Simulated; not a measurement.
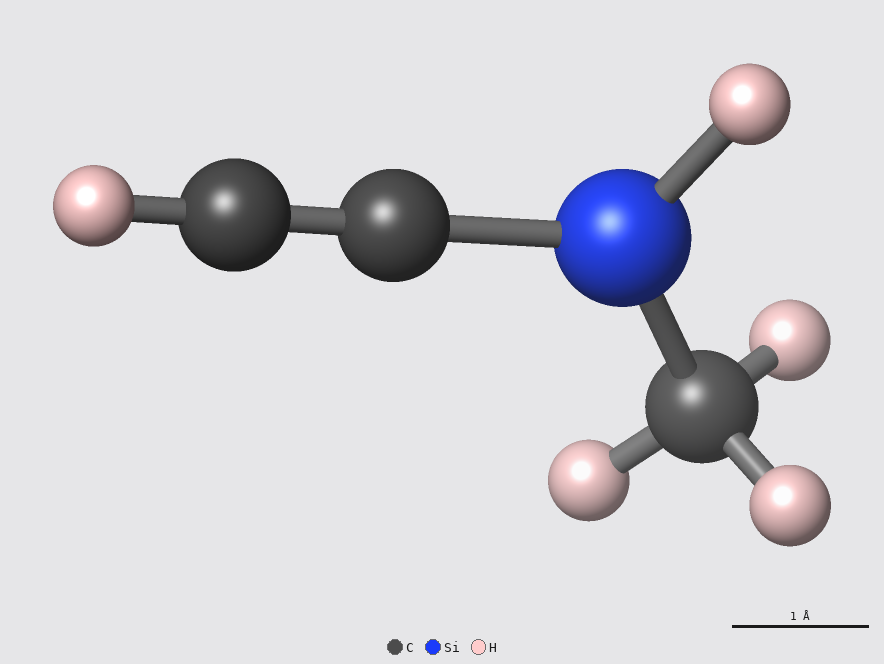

Ball-and-stick drawing of a structure. Every bond is drawn as one stick, whatever its order.

Charge +1, singlet. Computed geometry: PBE-D4/def2-SVP optimisation. No frequency run is at hand to confirm it as a minimum.

What does the picture show?

Formula C3H5Si(+). Coordination: 2 C linear; 1 Si trigonal planar; 1 C tetrahedral.

Run time: the run behind this (9 atoms in its input) took 9 s (wall time) on 2 threads of Intel Xeon at 2.3 GHz. The host was shared, and the program was a development build.
